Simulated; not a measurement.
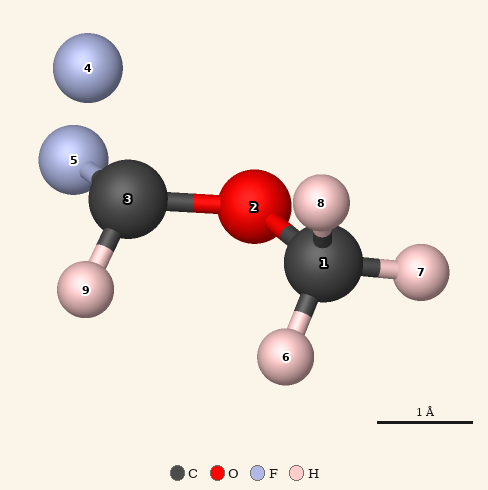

Fig. 1: The structure (ball-and-stick view, seen at a tilt; atoms are numbered from 1 in the order of the input). Sticks are drawn by distance; a stretched bond gets none, so the picture shows separate pieces.

# Single-point calculation of C₂H₄F₂O

- system: C₂H₄F₂O
- method: HF/3-21G, RHF

A bond length was changed on purpose from its optimised value.

**Input**
```yaml
crystal:
  periodic: [false, false, false]
  atoms:
    - symbol: C
      position_ang: [-0.448805, 0.180274, -1.380581]
    - symbol: O
      position_ang: [0.789895, 0.580374, -0.821681]
    - symbol: C
      position_ang: [0.715795, 0.926274, 0.480619]
    - symbol: F
      position_ang: [0.382200, -0.706300, 1.658700]
    - symbol: F
      position_ang: [1.900495, 1.435774, 0.830219]
    - symbol: H
      position_ang: [-1.210405, 0.956074, -1.241081]
    - symbol: H
      position_ang: [-0.274705, 0.037274, -2.444581]
    - symbol: H
      position_ang: [-0.797505, -0.755826, -0.937881]
    - symbol: H
      position_ang: [-0.079005, 1.653074, 0.697819]
basis:
  gaussian: {orbitals: 3-21G.json}
output: {orbitals: {seedname: orbitals}}
hamiltonian: {xc: hf}
accuracy: high
```

Run as:
```bash
dft run molecule.yaml --threads 1 --pin off --max-ram 2610MiB --events-out events.jsonl --progress --plain --runs-dir runs
```

**Output**
```
Functional definition: HF
  name "HF"
  exchange = exact_x
  correlation = 0
1166 factors; integrals over basis functions are off by at most 1.6e-8 eV
mean field evaluation 1: about -9511.6693 eV, gradient 4.7e1 eV
mean field evaluation 2: about -9512.0291 eV, gradient 4.7e1 eV
mean field evaluation 4: about -9517.2187 eV, gradient 3.8e0 eV
mean field evaluation 8: about -9517.3220 eV, gradient 6.1e-1 eV
mean field evaluation 16: about -9517.3246 eV, gradient 2.6e-8 eV
mean field -9517.32463885 eV, -349.7552294034 hartree, gradient 1.8e-8 eV, S^2 0.000000; 0 other end points of the search recorded, 0 dependent functions left out
reference -9517.32463885 eV, -349.7552294034 hartree; 21, 21 occupied and 32, 32 virtual orbitals, 1166 factors
Total energy: -9517.32463885 eV, -349.7552294034 hartree
```

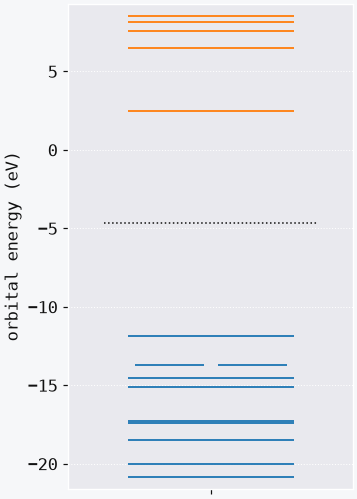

Fig. 2: Orbital energies near the frontier; the dotted line parts filled from empty levels, and levels within 0.02 eV of each other stand side by side. Highest filled −11.84 eV, lowest empty 2.46 eV, 14.30 eV apart.

**Summary**

```tsv
quantity	value
outcome	converged
total energy	−349.755229 hartree
basis functions	53
SCF solution under orbital rotations	stable
HOMO	−11.84 eV
LUMO	2.46 eV
hardware	1 thread of Arm Neoverse V2, 24 GiB of memory available, shared host
peak memory	0.11 GiB
```

Run time: the run behind this (9 atoms in its input) took 0.48 s of wall time on one thread of Arm Neoverse V2. The machine was shared, so the time is rough. The program was a development build.
